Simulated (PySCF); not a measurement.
GaN (charge +1, quartet)

```tsv
atom	x (Å)	y (Å)	z (Å)
Ga	0.0000	0.0000	-0.4221
N	0.0000	0.0000	2.0779
```

Computed with PBE0/def2-TZVPPD, non-relativistic Hamiltonian with scalar-relativistic core potentials where named, at a bond length of 2.500 Å in PySCF 2.14.0.

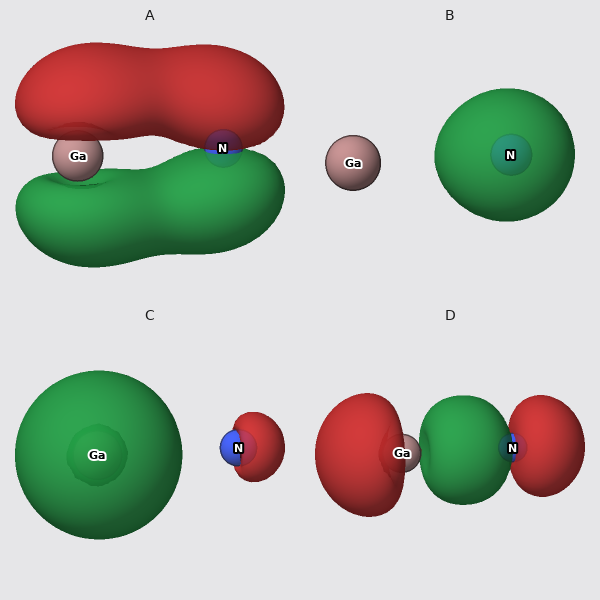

Figure 1. Four frontier β-spin orbitals, each drawn at the value that holds 80 % of its norm (green and red are the two phases), in no order; of a degenerate pair one member is drawn.

### Label each orbital by symmetry, say whether it is occupied, and order them by energy.

Orbital B: σ, occupied in this spin, −23.27 eV; mainly on N (95 %).
Orbital C: σ, occupied in this spin, −16.41 eV; mainly on Ga (95 %).
Orbital D: σ, empty in this spin, −9.55 eV; shared between the atoms (Ga 40 %, N 60 %).
Orbital A: π, empty in this spin, −8.79 eV; bonding, with no node between the atoms.

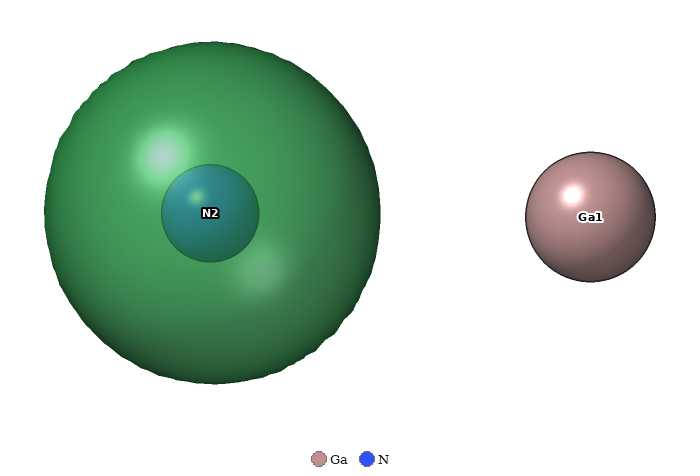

Figure 2. Isosurface of the spin density (α minus β) at +0.08 e/Å³ (green), seen from one side.

### Describe the spin distribution.

The unpaired spin (3 electrons) lies mostly on N2 (about 2.8) and Ga1 (about 0.2), in electrons by Hirshfeld's partition.

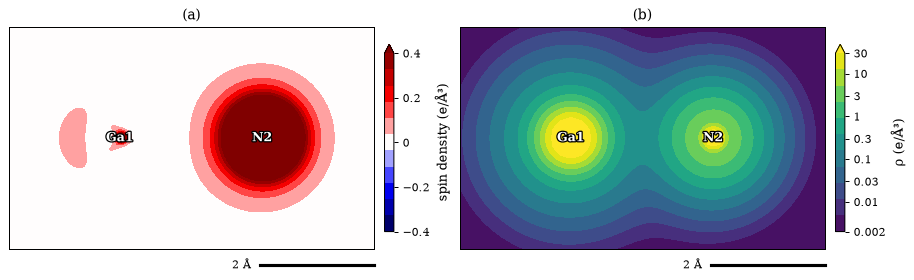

Figure 3. (a) spin density (α minus β); (b) total electron density on a plane that holds the molecular axis.

### Read the bonding off the picture.

The plane passes through Ga and N nuclei. Ga–N (2.50 Å): ρ is about 0.22 e/Å³ halfway.
